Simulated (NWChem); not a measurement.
## CF$_{3}$ (charge −1): single-point calculation

CF$_{3}$, charge −1, SMILES F[C-](F)F, computed with MP2/STO-3G, RHF (NWChem 7.3.0).

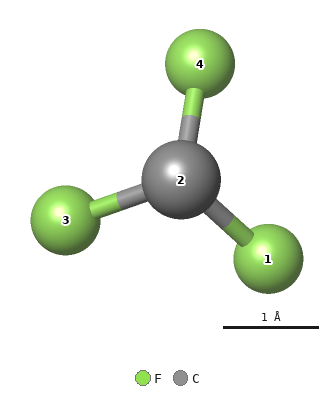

Figure 1. The structure (ball-and-stick view, seen at a tilt; atoms are numbered from 1 in the order of the input).

Key numbers

- outcome: converged
- total energy: −331.390950 hartree
- SCF energy: −331.316350 hartree
- correlation energy: −0.074600 hartree
- basis functions: 20
- hardware: 1 thread of Intel Xeon (Sapphire Rapids), 16 GiB of memory available, shared host
- wall time: 0.91 s
- peak memory: 0.098 GiB

Input file
```
start cf3
title "CF3 mp2"
memory 2200 mb
charge -1

geometry units angstroms noautosym nocenter noautoz
F       -1.222120       0.038800       0.331920
C       -0.066730      -0.100500      -0.481480
F        0.670180      -1.034400       0.293720
F        0.618680       1.096100      -0.144180
end

basis spherical bse
* library STO-3G
end

scf
thresh 1e-08
maxiter 80
noprint "final vectors analysis"
end

mp2
freeze core 4
tight
end

task mp2 energy
```

Launch command:
```bash
nwchem cf3.nw > cf3.out
```

What the program printed
```
Northwest Computational Chemistry Package (NWChem) 7.3.0
             --------------------------------------------------------

           Job information
           ---------------

    nwchem branch   = 7.3.0
    use scalapack   = T
    input           = cf3.nw
    prefix          = cf3.
    data base       = ./cf3.db
    status          = startup
    nproc           =        1

           Memory information
           ------------------

    heap     =     72089596 doubles =      550.0 Mbytes
    stack    =     72089601 doubles =      550.0 Mbytes
    global   =    144179200 doubles =     1100.0 Mbytes (distinct from heap & stack)
    total    =    288358397 doubles =     2200.0 Mbytes
    verify   = yes
    hardfail = no

           Directory information
           ---------------------

  0 permanent = .
  0 scratch   = .

                                NWChem Input Module
                                -------------------

                                      CF3 mp2
                                      -------

 Scaling coordinates for geometry "geometry" by  1.889725989
 (inverse scale =  0.529177249)

                             Geometry "geometry" -> ""
                             -------------------------

 Output coordinates in angstroms (scale by  1.889725989 to convert to a.u.)

  No.       Tag          Charge          X              Y              Z
 ---- ---------------- ---------- -------------- -------------- --------------
    1 F                    9.0000    -1.22212000     0.03880000     0.33192000
    2 C                    6.0000    -0.06673000    -0.10050000    -0.48148000
    3 F                    9.0000     0.67018000    -1.03440000     0.29372000
    4 F                    9.0000     0.61868000     1.09610000    -0.14418000

      Atomic Mass
      -----------

      F                 18.998400
      C                 12.000000

 Effective nuclear repulsion energy (a.u.)     119.4832095870

            Nuclear Dipole moment (a.u.)
            ----------------------------
        X                 Y               Z
 ---------------- ---------------- ----------------
     0.3784743210     0.5697523856     2.7292556563

            XYZ format geometry
            -------------------
     4
 geometry
 F                    -1.22212000     0.03880000     0.33192000
 C                    -0.06673000    -0.10050000    -0.48148000
 F                     0.67018000    -1.03440000     0.29372000
 F                     0.61868000     1.09610000    -0.14418000

 ==============================================================================
                                internuclear distances
 ------------------------------------------------------------------------------
       center one      |      center two      | atomic units |  angstroms
 ------------------------------------------------------------------------------
    2 C                |   1 F                |     2.68311  |     1.41984
    3 F                |   2 C                |     2.68324  |     1.41991
    4 F                |   2 C                |     2.68275  |     1.41965
 ------------------------------------------------------------------------------
                         number of included internuclear distances:          3
 ==============================================================================

 ==============================================================================
                                 internuclear angles
 ------------------------------------------------------------------------------
        center 1       |       center 2       |       center 3       |  degrees
 ------------------------------------------------------------------------------
    1 F                |   2 C                |   3 F                |   100.03
    1 F                |   2 C                |   4 F                |   100.02
    3 F                |   2 C                |   4 F                |   100.03
 ------------------------------------------------------------------------------
                            number of included internuclear angles:          3
 ==============================================================================

 Summary of "ao basis" -> "" (spherical)
 ------------------------------------------------------------------------------
       Tag                 Description            Shells   Functions and Types
 ---------------- ------------------------------  ------  ---------------------
 *                           STO-3G                   on all atoms

                      Basis "ao basis" -> "ao basis" (spherical)
                      -----
  [basis functions not shown]

 Summary of "ao basis" -> "ao basis" (spherical)
 ------------------------------------------------------------------------------
       Tag                 Description            Shells   Functions and Types
 ---------------- ------------------------------  ------  ---------------------
 F                           STO-3G                  3        5   2s1p
 C                           STO-3G                  3        5   2s1p

                                 NWChem SCF Module
                                 -----------------

                                      CF3 mp2

  ao basis        = "ao basis"
  functions       =    20
  atoms           =     4
  closed shells   =    17
  open shells     =     0
  charge          =  -1.00
  wavefunction    = RHF
  input vectors   = atomic
  output vectors  = ./cf3.movecs
  use symmetry    = F
  symmetry adapt  = F

 Summary of "ao basis" -> "ao basis" (spherical)
 ------------------------------------------------------------------------------
       Tag                 Description            Shells   Functions and Types
 ---------------- ------------------------------  ------  ---------------------
 F                           STO-3G                  3        5   2s1p
 C                           STO-3G                  3        5   2s1p

 Forming initial guess at       0.0s

      Superposition of Atomic Density Guess
      -------------------------------------

 Sum of atomic energies:        -331.18256712

 Renormalizing density from      33.00 to     34

      Non-variational initial energy
      ------------------------------

 Total energy =    -336.504089
 1-e energy   =    -726.763135
 2-e energy   =     270.775836
 HOMO         =       0.333062
 LUMO         =       0.934266

 Starting SCF solution at       0.0s

 ----------------------------------------------
         Quadratically convergent ROHF

 Convergence threshold     :          1.000E-08
 Maximum no. of iterations :           80
 Final Fock-matrix accuracy:          1.000E-10
 ----------------------------------------------

              iter       energy          gnorm     gmax       time
             ----- ------------------- --------- --------- --------
                 1     -331.2431592407  7.94D-01  3.79D-01      0.1
                 2     -331.3112363254  2.02D-01  9.01D-02      0.1
                 3     -331.3163470152  5.20D-03  2.22D-03      0.1
                 4     -331.3163498065  6.30D-06  4.36D-06      0.2
                 5     -331.3163498065  7.44D-10  6.32D-10      0.3

       Final RHF  results
       ------------------

         Total SCF energy =   -331.316349806470
      One-electron energy =   -717.168389667438
      Two-electron energy =    266.368830273941
 Nuclear repulsion energy =    119.483209587027

        Time for solution =      0.2s

             Final eigenvalues
             -----------------

              1
    1  -25.5177
    2  -25.5175
    3  -25.5174
    4  -10.6628
    5   -1.1949
    6   -1.1084
    7   -1.1084
    8   -0.4216
    9   -0.2394
   10   -0.2394
   11   -0.2263
   12   -0.1415
   13   -0.1414
   14   -0.1067
   15   -0.0856
   16   -0.0856
   17    0.0993
   18    0.9351
   19    0.9352
   20    1.0294

 center of mass
 --------------
 x =   0.01279607 y =   0.01926393 z =   0.09228009

 moments of inertia (a.u.)
 ------------------
         178.697228428276           3.971076632271          18.922452265934
           3.971076632271         182.035400995221          28.509966208546
          18.922452265934          28.509966208546         312.563435284853

  Mulliken analysis of the total density
  --------------------------------------

    Atom       Charge   Shell Charges
 -----------   ------   -------------------------------------------------------
    1 F    9     9.33   2.00  1.94  5.38
    2 C    6     6.02   2.00  1.52  2.51
    3 F    9     9.33   2.00  1.94  5.38
    4 F    9     9.33   2.00  1.94  5.38

       Multipole analysis of the density wrt the origin
       ------------------------------------------------

     L   x y z        total         open         nuclear
     -   - - -        -----         ----         -------
     0   0 0 0     -1.000000      0.000000     33.000000

     1   1 0 0      0.055209      0.000000      0.378474
     1   0 1 0      0.083334      0.000000      0.569752
     1   0 0 1      0.397625      0.000000      2.729256

     2   2 0 0    -15.544396      0.000000     74.835469
     2   1 1 0      0.023258      0.000000     -1.865587
     2   1 0 1      0.109060      0.000000     -8.889250
     2   0 2 0    -15.524992      0.000000     73.267232
     2   0 1 1      0.164335      0.000000    -13.393270
     2   0 0 2    -14.772510      0.000000     11.948816

                   NWChem MP2 Semi-direct Energy/Gradient Module
                   ---------------------------------------------

                                      CF3 mp2

  Basis functions       =     20
  Molecular orbitals    =     20
  Frozen core           =      4
  Frozen virtuals       =      0
  Active alpha occupied =     13
  Active beta occupied  =     13
  Active alpha virtual  =      3
  Active beta virtual   =      3
  Use MO symmetry       = F
  Use skeleton AO sym   = F

  AO/Fock/Back tols     =   1.0D-11  1.0D-11  1.0D-11

 GA uses MA = F    GA memory limited = T

 Available:
  local mem=  1.26D+08
 global mem=  1.44D+08
 local disk=  0.00D+00
   1 passes of  13:        2097152                       1174                     28169.
   1 passes of  13: M    126155606           G      144178400           F     124058454.

 Semi-direct pass number   1 of   1  for RHF alpha+beta  at        0.3s
 Done moints_semi at        0.3s
 Done maket at        0.3s
 Done multipass loop at        0.3s

          -------------------------------------------
          SCF energy                -331.316349806470
          Correlation energy          -0.074599794948
          Singlet pairs               -0.061121811963
          Triplet pairs               -0.013477982985
          Total MP2 energy          -331.390949601418
          -------------------------------------------

          ---------------------------------------------------
                    Spin Component Scaled (SCS) MP2
          Same spin pairs                     -0.008985321990
          Same spin scaling factor             0.333333333333
          Opposite spin pairs                 -0.065614472958
          Opposite spin scaling fact.          1.200000000000
          SCS-MP2 correlation energy          -0.081732474880
          Total SCS-MP2 energy              -331.398082281349
          ---------------------------------------------------

 -----------------------
 Task  times  cpu:        0.3s     wall:        0.3s
 Total times  cpu:        0.3s     wall:        0.3s
```
